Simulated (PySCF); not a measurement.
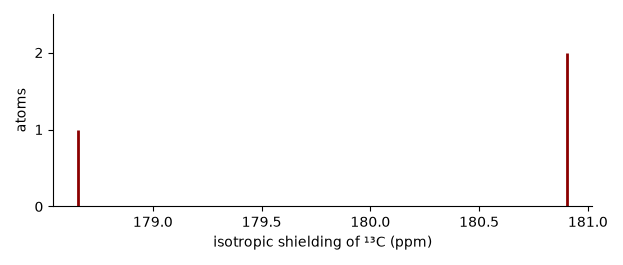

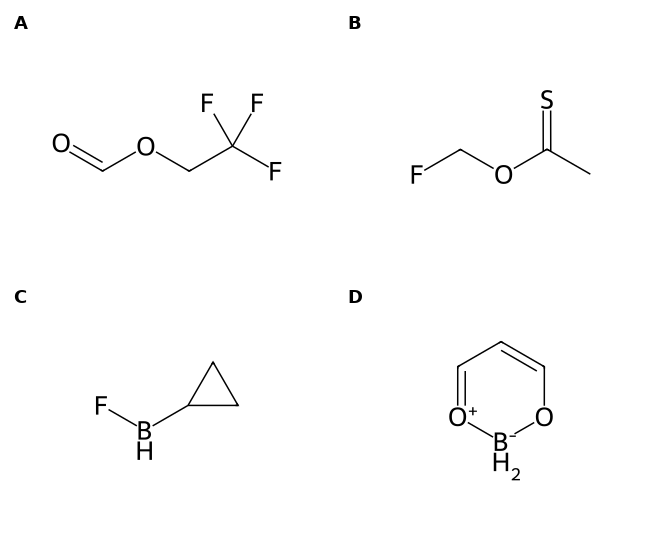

The sticks are computed shieldings of one of the molecules, for one fixed geometry (GFN2-xTB) with near-equal lines merged to their mean. Low shielding means a high chemical shift. Method: GIAO PBE0/pcSseg-1 NMR shielding, non-relativistic, gas phase (PySCF 2.14.0).

> Which molecule gives this pattern?

C, `FBC1CC1`. Its 3 C atoms give lines at 178.7, 180.9 (2 atoms) ppm.

The geometry is semi-empirical. Around B such bond lengths and angles can be off by a tenth of an ångström or more and by several degrees, and values that hang on the shape move with them.

Run times: 4 timed runs behind this (PBE0/pcSseg-1 NMR shielding; inputs of 11 atoms) needed 6.2 to 13 s of wall time each, on one thread of Arm Neoverse V2 (where recorded). Some hosts were shared with other jobs.
